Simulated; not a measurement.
**Single-point calculation, with input and output: CH7OSi2**

The run: single-point calculation of CH7OSi2, multiplicity 2, SMILES O[SiH2]C[SiH2]. Method and program: UKS PBEsol/6-311G**.

The geometry comes from this level: PBE0-D4/def2-TZVP.

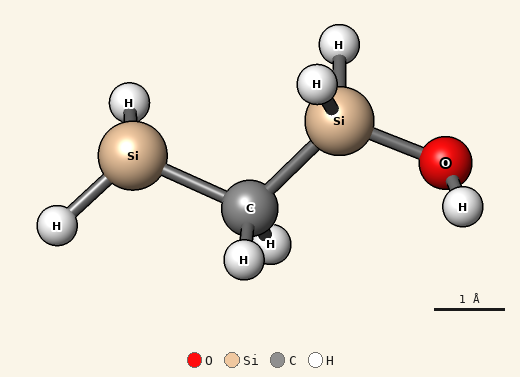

Fig. 1: The input geometry (ball-and-stick view, seen at a tilt).

### The input
```yaml
crystal:
  periodic: [false, false, false]
  atoms:
    - {symbol: O, position_ang: [-1.178701, 2.196036, 0.423555]}
    - {symbol: Si, position_ang: [0.109372, 1.169849, 0.327437]}
    - {symbol: C, position_ang: [-0.340955, -0.508743, -0.353180]}
    - {symbol: Si, position_ang: [1.035658, -1.768623, -0.153704]}
    - {symbol: H, position_ang: [-1.551114, 2.526134, -0.394527]}
    - {symbol: H, position_ang: [0.599523, 1.036558, 1.720324]}
    - {symbol: H, position_ang: [1.179337, 1.746663, -0.534183]}
    - {symbol: H, position_ang: [-1.235920, -0.880712, 0.160444]}
    - {symbol: H, position_ang: [-0.578709, -0.420871, -1.418403]}
    - {symbol: H, position_ang: [0.845944, -2.962887, -1.023721]}
    - {symbol: H, position_ang: [1.181066, -2.190404, 1.266556]}
basis:
  gaussian: {orbitals: "6-311G**"}
magnetization: {spin_polarized: true, initial_magnetization: 1}
hamiltonian: {xc: {name: PBEsol}}
output: {forces: true}
```

Launch command:
```bash
dft run in.yaml --threads 4 --pin off --events-out ev --progress --plain --max-ram 10444MiB
```

### What the program printed
```
Error: [file] can't be read: No such file or directory (os error 2)
```

### What the run reported

| quantity | value |
| --- | --- |
| outcome | refused by the program |
| hardware | 4 threads of Arm Neoverse V1, 23 GiB of memory available, shared host |

### Diagnosis

A setting was made wrong on purpose: basis. The program refused the input: “[file] can't be read: No such file or directory (os error 2)”

Run time: the run behind this (11 atoms in its input) lasted 0.05 s of wall time on 4 threads of Arm Neoverse V1. The machine was shared, so the time is rough. The program was a development build.
